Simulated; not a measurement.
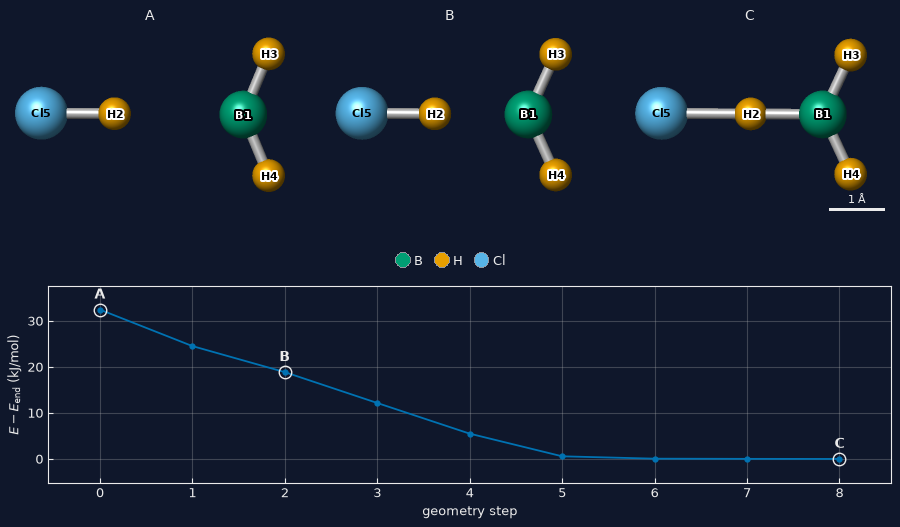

Frames of a relaxation of BH₃Cl (multiplicity 2), marked on the history of the run. The picture is a ball-and-stick view, seen face on.

The run was meant to prepare an end point of a later path (reaction) calculation, from a guessed geometry; whether the relaxed structure still is that end point isn't judged here.

Level of theory: UKS PBE-D4/cc-pVDZ.

Input
```yaml
crystal:
  periodic: [false, false, false]
  atoms:
    - { symbol: B, position_ang: [0.0, 0.0, -0.363569] }
    - { symbol: H, position_ang: [0.0, 0.0, 2.017213] }
    - { symbol: H, position_ang: [1.118072, 0.0, -0.831558] }
    - { symbol: H, position_ang: [-1.118072, 0.0, -0.831558] }
    - { symbol: Cl, position_ang: [0.0, 0.0, 3.369472] }
magnetization:
  spin_polarized: true
  initial_magnetization: 1
basis:
  gaussian: { orbitals: cc-pVDZ }
hamiltonian:
  xc: pbe
  dispersion: d4
relax:
  f_tol: 0.03
  max_steps: 50
output:
  orbitals: {}
```

Command:
```bash
dft run input.yaml --threads 1 --pin off --max-ram 2048MiB --backend cpu --events-out ev --progress --plain --runs-dir out
```

Describe the path.

Answer. H2 moves most after the best rigid fit: 0.67 Å. By element the largest moves are H 0.67 Å, B 0.38 Å, Cl 0.37 Å. Some distances before and after: B1–H2 2.381 → 1.332 Å, H2–Cl5 1.352 → 1.650 Å. New bonds form, among them: B1–H2 (2.38 → 1.33 Å). Bond angles that change, for instance: H3–B1–H4 134.6° → 129.7°. The energy falls by 32.4 kJ/mol in 8 geometry steps. Largest force component: 0.64 eV/Å at the start, 0.005 eV/Å at the end. From step 0 to 2: H and Cl atoms move most (0.38 Å), energy −13.6 kJ/mol. From step 2 to 8: H2 moves most (0.30 Å), energy −18.9 kJ/mol.

Limits of the set-up: the start holds two separate molecules, 2.4 Å apart at their closest, whose relative position is a soft coordinate.

Cost: the PBE-D4/cc-pVDZ relaxation behind this (5 atoms in its input) took 14 s on one thread of Arm Neoverse V1, with a peak memory of 0.11 GiB. The host was shared, so the time is rough. The program was a development build.
